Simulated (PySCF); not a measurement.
```xyz
16
charge 0, multiplicity 1
F     3.0585   -0.0015   -1.5430
C     2.2811    0.1813   -0.4710
F     2.6411   -0.7816    0.4240
O     0.9952    0.0669   -0.8471
C     0.0422    0.4621    0.1268
C    -1.3955    0.4393   -0.4073
C    -1.8211   -0.3427    0.8426
F    -2.5523   -1.4721    0.5930
C    -0.3465   -0.5894    1.1847
H     2.5376    1.1554   -0.0037
H     0.3400    1.4248    0.5602
H    -1.4633   -0.1775   -1.2998
H    -1.8717    1.3995   -0.5815
H    -2.3795    0.2332    1.5850
H    -0.0362   -1.5876    0.8841
H    -0.0371   -0.4010    2.2090
```

Geometry: an end point of a reaction path computed with GFN2-xTB.

Describe the molecule in this file.

The molecule is C₅H₇F₃O. Its SMILES string is `FC(F)O[C@H]1C[C@@H](F)C1`. Independent rings (smallest set): 1 of 4 members. Among its groups: ether, C–F bond. Coordination, clear cases only: 1 C tetrahedral; 1 O bent.

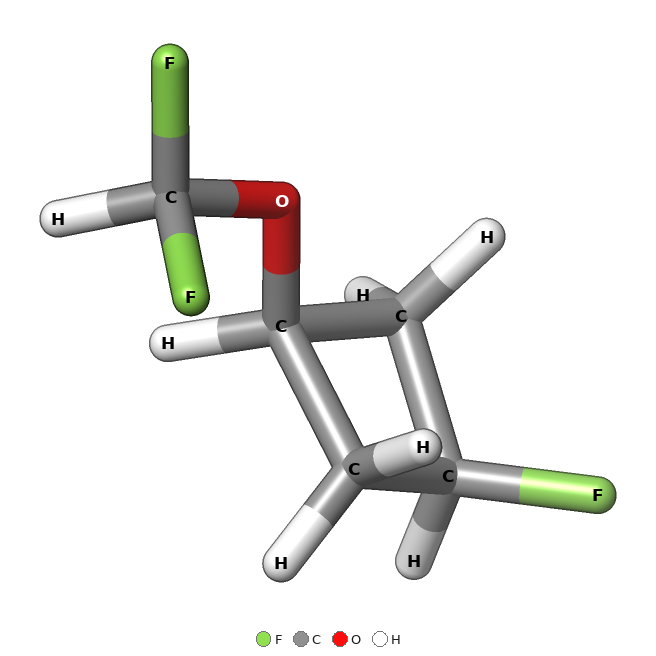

Timing: the PBE0/pcSseg-1 NMR shielding run behind this (16 atoms in its input) took 41 s on one thread of Arm Neoverse N1, with a peak memory of 1 GiB. The host was shared with other jobs, which can slow a run.
